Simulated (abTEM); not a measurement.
# MnPt₃ along [110]: contrast against defocus

MnPt₃, cubic, space group Pm3̄m (No. 221), a = 3.931 Å. Simulated picture (abTEM, multislice) for a parallel beam of 100 keV electrons through 22 Å of crystal, with a spherical aberration of 2.0 µm and a 35 mrad aperture. Underfocus counts as positive. On the right, the intensity at the marked columns in five pictures at separate settings of the focus.

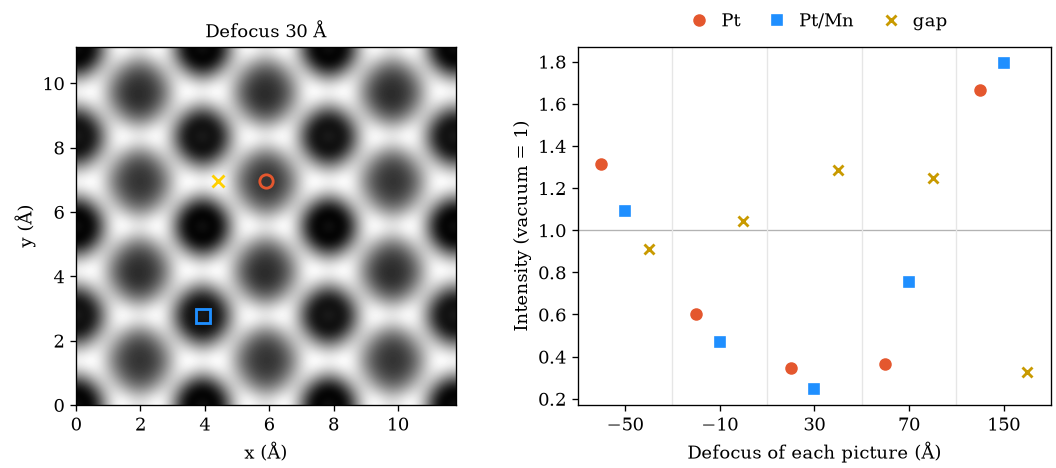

The Pt/Mn column is dark at a defocus of 30 Å (0.25 of the vacuum level) and bright at 150 Å (1.79). Whether atoms look dark or bright is a matter of focus, which is why such pictures are read beside a simulation. In the picture shown, the darkest of these places is the Pt/Mn column (0.25) and the brightest the gap (1.29). The structure is taken as given: this run doesn't tell whether it is the form that the compound takes at room conditions.

Run time: 7.5 s on 1 thread of Arm Neoverse N1, shared host (abTEM, HRTEM image, MnPt3).
